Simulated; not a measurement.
## Run report: GaNH$_{6}$SO$_{2}$, molecular dynamics (part 1 of 4)

System: GaNH$_{6}$SO$_{2}$.
Method: RKS PBE-D4/def2-SVP.

It belongs to a series of runs on one base structure; here: dynamics from the highest image of the converged band. Figures and captions count atoms from 1; the log counts them from 0 in places.

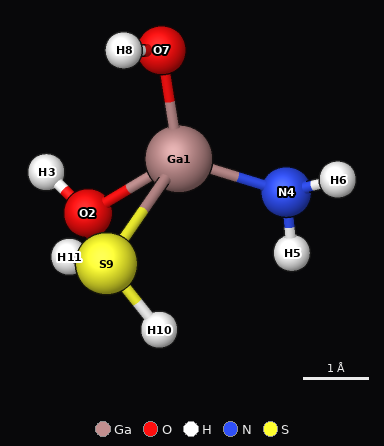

*The structure as given in the input (ball-and-stick view, seen at a tilt; atoms are numbered from 1 in the order of the input). Sticks mark near contacts.*

Bond lengths as drawn: Ga–N 1.83 Å, Ga–O 1.81 to 1.88 Å, Ga–S 2.71 Å, H–N 1.02 Å, H–O 0.97 to 0.98 Å and H–S 1.36 to 1.44 Å.

**Summary**

```tsv
quantity	value
outcome	finished
mean temperature over the second half	144 K
trajectory	200 steps, 100 fs
ensemble	nve
temperature in the input	300.0 K
time step	0.5 fs
potential energy (last step)	−68864.1620 eV
mean-field energy (last step)	−68863.9141 eV
largest force (length of the vector) (last step)	1.525 eV/Å
hardware	4 threads of AMD EPYC (Zen 5), 32 GiB of memory available, shared host
wall time	1.8 min (CPU time 6.6 min)
peak memory	0.21 GiB
```

**Remarks**

So short a trajectory is not equilibrated.

**Input**
```yaml
crystal:
  periodic: [false, false, false]
  atoms:
    - { symbol: Ga, position_ang: [0.033885, 0.03399, 0.04624] }
    - { symbol: O, position_ang: [0.086847, -0.392561, 1.878936] }
    - { symbol: H, position_ang: [-0.60183, -1.032957, 2.140173] }
    - { symbol: "N", position_ang: [1.647373, -0.187615, -0.794112] }
    - { symbol: H, position_ang: [2.489853, -0.067651, -0.225512] }
    - { symbol: H, position_ang: [1.772703, 0.266922, -1.702435] }
    - { symbol: O, position_ang: [-1.509815, -0.250563, -0.857038] }
    - { symbol: H, position_ang: [-2.181678, 0.415736, -0.626891] }
    - { symbol: S, position_ang: [-0.305712, 2.430021, 1.267217] }
    - { symbol: H, position_ang: [1.043074, 2.613177, 1.30842] }
    - { symbol: H, position_ang: [-0.2193, 1.219699, 2.042902] }
basis:
  gaussian: { orbitals: def2-SVP }
hamiltonian:
  xc: pbe
  dispersion: d4
md:
  timestep: 0.5
  n_steps: 200
  ensemble: nve
  temperature: 300.0
  initial_velocities: maxwell_boltzmann
  seed: 5705
```

Launched with:
```bash
dft run input.yaml --threads 4 --pin off --max-ram 5120MiB --backend cpu --events-out ev --progress --plain --runs-dir out
```

**What the program printed**
```
Engine: dft, x86_64-unknown-linux-gnu
Functional definition: PBE
  parameter kappa = 0.804
  parameter beta = 0.06672455060314922
  exchange = pbe_x(kappa = kappa, mu = beta*pi^2/3)
  correlation = pbe_c(beta = beta)
1366 factors; their error is unknown
mean field evaluation 1: about -68844.2704 eV, gradient 1.0e2 eV
mean field evaluation 2: about -68675.3833 eV, gradient 2.5e2 eV
mean field evaluation 4: about -68862.9579 eV, gradient 2.3e1 eV
mean field evaluation 8: about -68864.1310 eV, gradient 4.0e-1 eV
mean field evaluation 16: about -68864.0689 eV, gradient 1.6e-3 eV
mean field -68864.06888570 eV, -2530.7078538070 hartree, gradient 3.5e-5 eV, S^2 0.000000; 0 other end points of the search recorded, 0 dependent functions left out
the calculation of the forces begins
reference -68864.06892715 eV, -2530.7078553304 hartree; 38, 38 occupied and 84, 84 virtual orbitals, 1366 factors
md step     0: t =     0.00 fs  T =   300.0 K  F+E_penalty+E_count = -68864.32088369 eV  E_kin = 0.349002 eV  conserved = -68863.97188170 eV  (30 SCF iters)
these checks for a lower state are left out or cut short: starts, cluster_reference, orbital_swaps, neighbouring_geometries, increment
1366 factors; their error is unknown
mean field -68864.06116960 eV, -2530.7075702456 hartree, gradient 1.6e-5 eV, S^2 0.000000; 0 other end points of the search recorded, 0 dependent functions left out
the calculation of the forces begins
reference -68864.06121106 eV, -2530.7075717691 hartree; 38, 38 occupied and 84, 84 virtual orbitals, 1366 factors
md step     1: t =     0.50 fs  T =   293.4 K  F+E_penalty+E_count = -68864.31302646 eV  E_kin = 0.341324 eV  conserved = -68863.97170226 eV  (31 SCF iters, 3 dispersion substeps)
[... from here on the SCF iterations and repeated set-up lines of each step are left out, up to the last step ...]
md step     2: t =     1.00 fs  T =   275.9 K  F+E_penalty+E_count = -68864.29223927 eV  E_kin = 0.320991 eV  conserved = -68863.97124847 eV  (31 SCF iters, 3 dispersion substeps)
md step     3: t =     1.50 fs  T =   253.4 K  F+E_penalty+E_count = -68864.26553769 eV  E_kin = 0.294824 eV  conserved = -68863.97071344 eV  (31 SCF iters, 3 dispersion substeps)
md step     4: t =     2.00 fs  T =   232.8 K  F+E_penalty+E_count = -68864.24117835 eV  E_kin = 0.270842 eV  conserved = -68863.97033663 eV  (31 SCF iters, 3 dispersion substeps)
md step     5: t =     2.50 fs  T =   219.0 K  F+E_penalty+E_count = -68864.22501373 eV  E_kin = 0.254749 eV  conserved = -68863.97026487 eV  (31 SCF iters, 3 dispersion substeps)
md step     6: t =     3.00 fs  T =   213.0 K  F+E_penalty+E_count = -68864.21824189 eV  E_kin = 0.247774 eV  conserved = -68863.97046803 eV  (31 SCF iters, 3 dispersion substeps)
md step     7: t =     3.50 fs  T =   212.3 K  F+E_penalty+E_count = -68864.21780598 eV  E_kin = 0.247023 eV  conserved = -68863.97078254 eV  (31 SCF iters, 3 dispersion substeps)
md step     8: t =     4.00 fs  T =   213.0 K  F+E_penalty+E_count = -68864.21882885 eV  E_kin = 0.247793 eV  conserved = -68863.97103613 eV  (31 SCF iters, 3 dispersion substeps)
md step     9: t =     4.50 fs  T =   211.6 K  F+E_penalty+E_count = -68864.21726992 eV  E_kin = 0.246133 eV  conserved = -68863.97113707 eV  (31 SCF iters, 3 dispersion substeps)
md step    10: t =     5.00 fs  T =   206.6 K  F+E_penalty+E_count = -68864.21142545 eV  E_kin = 0.240341 eV  conserved = -68863.97108406 eV  (32 SCF iters, 3 dispersion substeps)
md step    11: t =     5.50 fs  T =   198.7 K  F+E_penalty+E_count = -68864.20203308 eV  E_kin = 0.231100 eV  conserved = -68863.97093331 eV  (30 SCF iters, 3 dispersion substeps)
md step    12: t =     6.00 fs  T =   189.7 K  F+E_penalty+E_count = -68864.19142026 eV  E_kin = 0.220653 eV  conserved = -68863.97076715 eV  (31 SCF iters, 3 dispersion substeps)
md step    13: t =     6.50 fs  T =   181.8 K  F+E_penalty+E_count = -68864.18219631 eV  E_kin = 0.211526 eV  conserved = -68863.97067020 eV  (32 SCF iters, 3 dispersion substeps)
md step    14: t =     7.00 fs  T =   176.4 K  F+E_penalty+E_count = -68864.17591634 eV  E_kin = 0.205218 eV  conserved = -68863.97069877 eV  (31 SCF iters, 3 dispersion substeps)
md step    15: t =     7.50 fs  T =   173.1 K  F+E_penalty+E_count = -68864.17220945 eV  E_kin = 0.201360 eV  conserved = -68863.97084903 eV  (31 SCF iters, 3 dispersion substeps)
md step    16: t =     8.00 fs  T =   170.0 K  F+E_penalty+E_count = -68864.16885915 eV  E_kin = 0.197815 eV  conserved = -68863.97104401 eV  (31 SCF iters, 3 dispersion substeps)
md step    17: t =     8.50 fs  T =   164.9 K  F+E_penalty+E_count = -68864.16300310 eV  E_kin = 0.191842 eV  conserved = -68863.97116144 eV  (31 SCF iters, 3 dispersion substeps)
md step    18: t =     9.00 fs  T =   156.4 K  F+E_penalty+E_count = -68864.15300642 eV  E_kin = 0.181909 eV  conserved = -68863.97109760 eV  (31 SCF iters, 3 dispersion substeps)
md step    19: t =     9.50 fs  T =   145.4 K  F+E_penalty+E_count = -68864.14002469 eV  E_kin = 0.169187 eV  conserved = -68863.97083744 eV  (32 SCF iters, 3 dispersion substeps)
md step    20: t =    10.00 fs  T =   135.5 K  F+E_penalty+E_count = -68864.12818048 eV  E_kin = 0.157689 eV  conserved = -68863.97049147 eV  (32 SCF iters, 3 dispersion substeps)
md step    21: t =    10.50 fs  T =   131.1 K  F+E_penalty+E_count = -68864.12282567 eV  E_kin = 0.152568 eV  conserved = -68863.97025739 eV  (33 SCF iters, 3 dispersion substeps)
md step    22: t =    11.00 fs  T =   135.2 K  F+E_penalty+E_count = -68864.12752953 eV  E_kin = 0.157231 eV  conserved = -68863.97029863 eV  (33 SCF iters, 3 dispersion substeps)
md step    23: t =    11.50 fs  T =   147.0 K  F+E_penalty+E_count = -68864.14162198 eV  E_kin = 0.171002 eV  conserved = -68863.97061982 eV  (31 SCF iters, 3 dispersion substeps)
md step    24: t =    12.00 fs  T =   162.5 K  F+E_penalty+E_count = -68864.16011014 eV  E_kin = 0.189052 eV  conserved = -68863.97105836 eV  (32 SCF iters, 3 dispersion substeps)
md step    25: t =    12.50 fs  T =   176.0 K  F+E_penalty+E_count = -68864.17610655 eV  E_kin = 0.204704 eV  conserved = -68863.97140252 eV  (32 SCF iters, 3 dispersion substeps)
md step    26: t =    13.00 fs  T =   182.7 K  F+E_penalty+E_count = -68864.18405419 eV  E_kin = 0.212531 eV  conserved = -68863.97152340 eV  (30 SCF iters, 3 dispersion substeps)
md step    27: t =    13.50 fs  T =   180.8 K  F+E_penalty+E_count = -68864.18180063 eV  E_kin = 0.210388 eV  conserved = -68863.97141310 eV  (31 SCF iters, 3 dispersion substeps)
md step    28: t =    14.00 fs  T =   171.7 K  F+E_penalty+E_count = -68864.17084729 eV  E_kin = 0.199703 eV  conserved = -68863.97114446 eV  (31 SCF iters, 3 dispersion substeps)
md step    29: t =    14.50 fs  T =   158.6 K  F+E_penalty+E_count = -68864.15529166 eV  E_kin = 0.184476 eV  conserved = -68863.97081613 eV  (32 SCF iters, 3 dispersion substeps)
md step    30: t =    15.00 fs  T =   145.9 K  F+E_penalty+E_count = -68864.14027345 eV  E_kin = 0.169751 eV  conserved = -68863.97052208 eV  (31 SCF iters, 3 dispersion substeps)
md step    31: t =    15.50 fs  T =   137.6 K  F+E_penalty+E_count = -68864.13043751 eV  E_kin = 0.160096 eV  conserved = -68863.97034117 eV  (31 SCF iters, 3 dispersion substeps)
md step    32: t =    16.00 fs  T =   136.1 K  F+E_penalty+E_count = -68864.12864450 eV  E_kin = 0.158318 eV  conserved = -68863.97032624 eV  (32 SCF iters, 3 dispersion substeps)
md step    33: t =    16.50 fs  T =   141.5 K  F+E_penalty+E_count = -68864.13513051 eV  E_kin = 0.164645 eV  conserved = -68863.97048564 eV  (31 SCF iters)
md step    34: t =    17.00 fs  T =   151.8 K  F+E_penalty+E_count = -68864.14740452 eV  E_kin = 0.176639 eV  conserved = -68863.97076593 eV  (32 SCF iters)
md step    35: t =    17.50 fs  T =   163.4 K  F+E_penalty+E_count = -68864.16113043 eV  E_kin = 0.190075 eV  conserved = -68863.97105496 eV  (31 SCF iters)
md step    36: t =    18.00 fs  T =   172.5 K  F+E_penalty+E_count = -68864.17189133 eV  E_kin = 0.200666 eV  conserved = -68863.97122537 eV  (31 SCF iters)
md step    37: t =    18.50 fs  T =   177.0 K  F+E_penalty+E_count = -68864.17712464 eV  E_kin = 0.205913 eV  conserved = -68863.97121167 eV  (31 SCF iters)
md step    38: t =    19.00 fs  T =   177.1 K  F+E_penalty+E_count = -68864.17707622 eV  E_kin = 0.206010 eV  conserved = -68863.97106641 eV  (31 SCF iters)
md step    39: t =    19.50 fs  T =   174.6 K  F+E_penalty+E_count = -68864.17399114 eV  E_kin = 0.203063 eV  conserved = -68863.97092809 eV  (31 SCF iters)
md step    40: t =    20.00 fs  T =   171.2 K  F+E_penalty+E_count = -68864.17005995 eV  E_kin = 0.199156 eV  conserved = -68863.97090388 eV  (31 SCF iters)
md step    41: t =    20.50 fs  T =   167.5 K  F+E_penalty+E_count = -68864.16583013 eV  E_kin = 0.194855 eV  conserved = -68863.97097474 eV  (31 SCF iters)
md step    42: t =    21.00 fs  T =   162.8 K  F+E_penalty+E_count = -68864.16043647 eV  E_kin = 0.189411 eV  conserved = -68863.97102592 eV  (30 SCF iters)
md step    43: t =    21.50 fs  T =   156.7 K  F+E_penalty+E_count = -68864.15323644 eV  E_kin = 0.182272 eV  conserved = -68863.97096472 eV  (30 SCF iters)
md step    44: t =    22.00 fs  T =   149.9 K  F+E_penalty+E_count = -68864.14517969 eV  E_kin = 0.174380 eV  conserved = -68863.97079990 eV  (31 SCF iters)
md step    45: t =    22.50 fs  T =   144.5 K  F+E_penalty+E_count = -68864.13873430 eV  E_kin = 0.168114 eV  conserved = -68863.97062057 eV  (31 SCF iters)
md step    46: t =    23.00 fs  T =   142.8 K  F+E_penalty+E_count = -68864.13660089 eV  E_kin = 0.166078 eV  conserved = -68863.97052294 eV  (31 SCF iters)
md step    47: t =    23.50 fs  T =   145.9 K  F+E_penalty+E_count = -68864.14026795 eV  E_kin = 0.169716 eV  conserved = -68863.97055229 eV  (31 SCF iters)
md step    48: t =    24.00 fs  T =   153.5 K  F+E_penalty+E_count = -68864.14927686 eV  E_kin = 0.178582 eV  conserved = -68863.97069483 eV  (31 SCF iters)
md step    49: t =    24.50 fs  T =   163.7 K  F+E_penalty+E_count = -68864.16137678 eV  E_kin = 0.190475 eV  conserved = -68863.97090153 eV  (31 SCF iters)
md step    50: t =    25.00 fs  T =   173.8 K  F+E_penalty+E_count = -68864.17324822 eV  E_kin = 0.202132 eV  conserved = -68863.97111661 eV  (31 SCF iters)
md step    51: t =    25.50 fs  T =   180.6 K  F+E_penalty+E_count = -68864.18138549 eV  E_kin = 0.210094 eV  conserved = -68863.97129149 eV  (31 SCF iters)
md step    52: t =    26.00 fs  T =   181.8 K  F+E_penalty+E_count = -68864.18291910 eV  E_kin = 0.211537 eV  conserved = -68863.97138205 eV  (31 SCF iters)
md step    53: t =    26.50 fs  T =   176.2 K  F+E_penalty+E_count = -68864.17636747 eV  E_kin = 0.205020 eV  conserved = -68863.97134718 eV  (31 SCF iters)
md step    54: t =    27.00 fs  T =   164.3 K  F+E_penalty+E_count = -68864.16230685 eV  E_kin = 0.191145 eV  conserved = -68863.97116140 eV  (31 SCF iters)
md step    55: t =    27.50 fs  T =   148.6 K  F+E_penalty+E_count = -68864.14371203 eV  E_kin = 0.172859 eV  conserved = -68863.97085336 eV  (30 SCF iters)
md step    56: t =    28.00 fs  T =   133.1 K  F+E_penalty+E_count = -68864.12542619 eV  E_kin = 0.154896 eV  conserved = -68863.97053047 eV  (31 SCF iters)
md step    57: t =    28.50 fs  T =   122.2 K  F+E_penalty+E_count = -68864.11245610 eV  E_kin = 0.142115 eV  conserved = -68863.97034098 eV  (31 SCF iters)
md step    58: t =    29.00 fs  T =   118.1 K  F+E_penalty+E_count = -68864.10772446 eV  E_kin = 0.137351 eV  conserved = -68863.97037366 eV  (31 SCF iters)
md step    59: t =    29.50 fs  T =   120.5 K  F+E_penalty+E_count = -68864.11073854 eV  E_kin = 0.140149 eV  conserved = -68863.97058964 eV  (31 SCF iters)
md step    60: t =    30.00 fs  T =   126.6 K  F+E_penalty+E_count = -68864.11815668 eV  E_kin = 0.147298 eV  conserved = -68863.97085877 eV  (31 SCF iters)
md step    61: t =    30.50 fs  T =   133.0 K  F+E_penalty+E_count = -68864.12573809 eV  E_kin = 0.154679 eV  conserved = -68863.97105911 eV  (31 SCF iters)
md step    62: t =    31.00 fs  T =   136.8 K  F+E_penalty+E_count = -68864.13023727 eV  E_kin = 0.159096 eV  conserved = -68863.97114084 eV  (31 SCF iters)
md step    63: t =    31.50 fs  T =   136.8 K  F+E_penalty+E_count = -68864.13025597 eV  E_kin = 0.159136 eV  conserved = -68863.97112031 eV  (31 SCF iters)
md step    64: t =    32.00 fs  T =   133.3 K  F+E_penalty+E_count = -68864.12606885 eV  E_kin = 0.155028 eV  conserved = -68863.97104055 eV  (31 SCF iters)
md step    65: t =    32.50 fs  T =   127.2 K  F+E_penalty+E_count = -68864.11897609 eV  E_kin = 0.148035 eV  conserved = -68863.97094141 eV  (31 SCF iters, 3 dispersion substeps)
md step    66: t =    33.00 fs  T =   120.2 K  F+E_penalty+E_count = -68864.11065706 eV  E_kin = 0.139809 eV  conserved = -68863.97084817 eV  (31 SCF iters, 3 dispersion substeps)
md step    67: t =    33.50 fs  T =   113.4 K  F+E_penalty+E_count = -68864.10272152 eV  E_kin = 0.131947 eV  conserved = -68863.97077418 eV  (30 SCF iters, 3 dispersion substeps)
md step    68: t =    34.00 fs  T =   108.1 K  F+E_penalty+E_count = -68864.09645619 eV  E_kin = 0.125730 eV  conserved = -68863.97072616 eV  (31 SCF iters, 3 dispersion substeps)
md step    69: t =    34.50 fs  T =   104.9 K  F+E_penalty+E_count = -68864.09270565 eV  E_kin = 0.122000 eV  conserved = -68863.97070565 eV  (31 SCF iters, 3 dispersion substeps)
md step    70: t =    35.00 fs  T =   104.1 K  F+E_penalty+E_count = -68864.09185255 eV  E_kin = 0.121144 eV  conserved = -68863.97070881 eV  (31 SCF iters, 3 dispersion substeps)
md step    71: t =    35.50 fs  T =   105.9 K  F+E_penalty+E_count = -68864.09391408 eV  E_kin = 0.123194 eV  conserved = -68863.97071999 eV  (30 SCF iters, 3 dispersion substeps)
md step    72: t =    36.00 fs  T =   110.1 K  F+E_penalty+E_count = -68864.09880411 eV  E_kin = 0.128087 eV  conserved = -68863.97071671 eV  (31 SCF iters, 3 dispersion substeps)
md step    73: t =    36.50 fs  T =   116.9 K  F+E_penalty+E_count = -68864.10664275 eV  E_kin = 0.135946 eV  conserved = -68863.97069668 eV  (30 SCF iters, 3 dispersion substeps)
md step    74: t =    37.00 fs  T =   126.4 K  F+E_penalty+E_count = -68864.11772077 eV  E_kin = 0.147017 eV  conserved = -68863.97070348 eV  (31 SCF iters, 3 dispersion substeps)
md step    75: t =    37.50 fs  T =   138.4 K  F+E_penalty+E_count = -68864.13180867 eV  E_kin = 0.161007 eV  conserved = -68863.97080206 eV  (31 SCF iters, 3 dispersion substeps)
md step    76: t =    38.00 fs  T =   151.5 K  F+E_penalty+E_count = -68864.14721508 eV  E_kin = 0.176208 eV  conserved = -68863.97100720 eV  (31 SCF iters, 3 dispersion substeps)
md step    77: t =    38.50 fs  T =   162.8 K  F+E_penalty+E_count = -68864.16062965 eV  E_kin = 0.189388 eV  conserved = -68863.97124167 eV  (31 SCF iters, 3 dispersion substeps)
md step    78: t =    39.00 fs  T =   169.3 K  F+E_penalty+E_count = -68864.16832121 eV  E_kin = 0.196939 eV  conserved = -68863.97138223 eV  (31 SCF iters, 3 dispersion substeps)
md step    79: t =    39.50 fs  T =   169.0 K  F+E_penalty+E_count = -68864.16800802 eV  E_kin = 0.196659 eV  conserved = -68863.97134881 eV  (31 SCF iters, 3 dispersion substeps)
md step    80: t =    40.00 fs  T =   162.4 K  F+E_penalty+E_count = -68864.16010775 eV  E_kin = 0.188959 eV  conserved = -68863.97114838 eV  (31 SCF iters, 3 dispersion substeps)
md step    81: t =    40.50 fs  T =   152.0 K  F+E_penalty+E_count = -68864.14767923 eV  E_kin = 0.176824 eV  conserved = -68863.97085509 eV  (30 SCF iters, 3 dispersion substeps)
md step    82: t =    41.00 fs  T =   141.6 K  F+E_penalty+E_count = -68864.13529673 eV  E_kin = 0.164730 eV  conserved = -68863.97056706 eV  (31 SCF iters, 3 dispersion substeps)
md step    83: t =    41.50 fs  T =   135.1 K  F+E_penalty+E_count = -68864.12749772 eV  E_kin = 0.157124 eV  conserved = -68863.97037419 eV  (30 SCF iters, 3 dispersion substeps)
md step    84: t =    42.00 fs  T =   135.0 K  F+E_penalty+E_count = -68864.12733263 eV  E_kin = 0.156993 eV  conserved = -68863.97033949 eV  (31 SCF iters, 3 dispersion substeps)
md step    85: t =    42.50 fs  T =   141.7 K  F+E_penalty+E_count = -68864.13534714 eV  E_kin = 0.164862 eV  conserved = -68863.97048505 eV  (31 SCF iters, 3 dispersion substeps)
md step    86: t =    43.00 fs  T =   153.4 K  F+E_penalty+E_count = -68864.14924397 eV  E_kin = 0.178465 eV  conserved = -68863.97077943 eV  (31 SCF iters, 3 dispersion substeps)
md step    87: t =    43.50 fs  T =   166.1 K  F+E_penalty+E_count = -68864.16441527 eV  E_kin = 0.193280 eV  conserved = -68863.97113491 eV  (31 SCF iters, 3 dispersion substeps)
md step    88: t =    44.00 fs  T =   175.3 K  F+E_penalty+E_count = -68864.17535093 eV  E_kin = 0.203923 eV  conserved = -68863.97142826 eV  (30 SCF iters, 3 dispersion substeps)
md step    89: t =    44.50 fs  T =   177.1 K  F+E_penalty+E_count = -68864.17758366 eV  E_kin = 0.206041 eV  conserved = -68863.97154285 eV  (31 SCF iters, 3 dispersion substeps)
md step    90: t =    45.00 fs  T =   170.3 K  F+E_penalty+E_count = -68864.16948397 eV  E_kin = 0.198059 eV  conserved = -68863.97142492 eV  (30 SCF iters, 3 dispersion substeps)
md step    91: t =    45.50 fs  T =   156.4 K  F+E_penalty+E_count = -68864.15303638 eV  E_kin = 0.181910 eV  conserved = -68863.97112651 eV  (31 SCF iters, 3 dispersion substeps)
md step    92: t =    46.00 fs  T =   139.4 K  F+E_penalty+E_count = -68864.13297854 eV  E_kin = 0.162184 eV  conserved = -68863.97079461 eV  (31 SCF iters, 3 dispersion substeps)
md step    93: t =    46.50 fs  T =   123.7 K  F+E_penalty+E_count = -68864.11453510 eV  E_kin = 0.143951 eV  conserved = -68863.97058426 eV  (31 SCF iters, 3 dispersion substeps)
md step    94: t =    47.00 fs  T =   112.2 K  F+E_penalty+E_count = -68864.10105635 eV  E_kin = 0.130500 eV  conserved = -68863.97055588 eV  (31 SCF iters, 3 dispersion substeps)
md step    95: t =    47.50 fs  T =   105.2 K  F+E_penalty+E_count = -68864.09307166 eV  E_kin = 0.122419 eV  conserved = -68863.97065249 eV  (31 SCF iters, 3 dispersion substeps)
md step    96: t =    48.00 fs  T =   101.7 K  F+E_penalty+E_count = -68864.08909998 eV  E_kin = 0.118327 eV  conserved = -68863.97077346 eV  (30 SCF iters, 3 dispersion substeps)
md step    97: t =    48.50 fs  T =   100.0 K  F+E_penalty+E_count = -68864.08717678 eV  E_kin = 0.116323 eV  conserved = -68863.97085381 eV  (30 SCF iters, 3 dispersion substeps)
md step    98: t =    49.00 fs  T =    98.9 K  F+E_penalty+E_count = -68864.08592202 eV  E_kin = 0.115044 eV  conserved = -68863.97087812 eV  (31 SCF iters, 3 dispersion substeps)
md step    99: t =    49.50 fs  T =    98.0 K  F+E_penalty+E_count = -68864.08484971 eV  E_kin = 0.113993 eV  conserved = -68863.97085634 eV  (31 SCF iters, 3 dispersion substeps)
```
